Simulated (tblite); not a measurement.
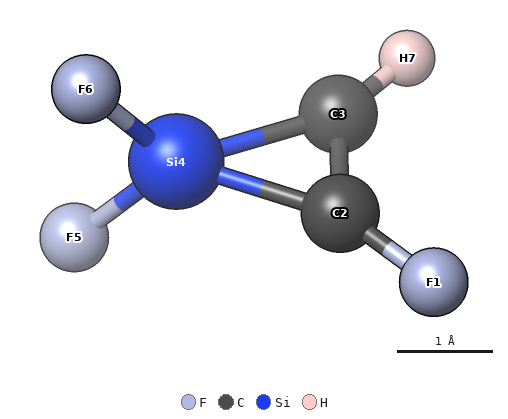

The input geometry (ball-and-stick view, seen at a tilt; atoms are numbered from 1 in the order of the input). Bond lengths as drawn: C–C 1.35 Å, C–F 1.33 Å, C–H 1.07 Å, C–Si 1.84 to 1.85 Å and F–Si 1.59 Å.

**Geometry relaxation, with input and output: C2HF3Si**

System: C2HF3Si.
Method: GFN2-xTB, R-SCC (tblite 0.8.0).

The geometry comes from this level: GFN2-xTB.

### Input (xtb_job.py)
```python
# GFN2-xTB geometry optimisation with ASE
import json
import numpy as np
from ase import Atoms
from ase.units import Bohr
from tblite.ase import TBLite
from ase.units import kcal, mol as mol_
from ase.units import Debye
from ase.optimize import LBFGS

mol = Atoms(["F", "C", "C", "Si", "F", "F", "H"], positions=Bohr * np.array([
    [0.085718, -4.284652, 1.106057],
    [0.112873, -1.847585, 0.462397],
    [1.950538, -0.269721, -0.351017],
    [-1.135839, 1.352042, -0.112269],
    [-2.960634, 2.147126, -2.356432],
    [-1.990071, 3.302221, 2.002788],
    [3.937414, -0.399431, -0.751506],
]))
start = mol.get_positions()

mol.calc = TBLite(method="GFN2-xTB", verbosity=0)
opt = LBFGS(mol, trajectory="opt.traj", logfile="-")
done = opt.run(fmax=0.5, steps=400)
print("converged:", done, "after", opt.nsteps, "steps")
print(f"Potential energy: {mol.get_potential_energy() / (kcal / mol_):.6f} kcal/mol")
print(f"Dipole: {np.linalg.norm(mol.get_dipole_moment()) / Debye:.4f} D")
for a, q in zip(mol, mol.get_charges()):
    print(f"{a.symbol}{a.index + 1} {q:+.4f}")
print("Final positions (angstrom):")
for a in mol:
    print(f"{a.symbol:<2} {a.x:12.6f} {a.y:12.6f} {a.z:12.6f}")
print(f"largest displacement {np.linalg.norm(mol.positions - start, axis=1).max():.4f} angstrom")
json.dump(dict(energy=mol.get_potential_energy(), forces=mol.get_forces().tolist(), dipole=mol.get_dipole_moment().tolist(), charges=mol.get_charges().tolist(),
               symbols=mol.get_chemical_symbols(), start=start.tolist(), final=mol.positions.tolist(), success=bool(done)), open("results.json", "w"))
```

Launch command:
```bash
python xtb_job.py
```

### What the program printed
```
Step     Time          Energy          fmax
LBFGS:    0 18:30:23     -563.622410        0.029664
converged: True after 0 steps
Potential energy: -12997.441658 kcal/mol
Dipole: 1.3940 D
F1 -0.1843
C2 +0.0805
C3 -0.1383
Si4 +0.5756
F5 -0.2041
F6 -0.2050
H7 +0.0756
Final positions (angstrom):
F      0.045360    -2.267340     0.585300
C      0.059730    -0.977700     0.244690
C      1.032180    -0.142730    -0.185750
Si    -0.601060     0.715470    -0.059410
F     -1.566700     1.136210    -1.246970
F     -1.053100     1.747460     1.059830
H      2.083590    -0.211370    -0.397680
largest displacement 0.0000 angstrom
```

### Key numbers

- outcome: converged
- total energy: −20.712742 hartree
- largest force: 0.030 eV/Å
- dipole moment: 1.39 D
- hardware: 1 thread of Intel Xeon (Granite Rapids), 64 GiB of memory available, shared host
- peak memory: 0.087 GiB

Settings chosen away from the usual ones: fmax. These settings are looser than, or depart from, a standard set-up, so the numbers are not reference values for this system.

The tblite run behind this (7 atoms in its input) needed 0.4 s of wall time on one thread of Intel Xeon 6975P-C (Granite Rapids). The machine was shared with other jobs.
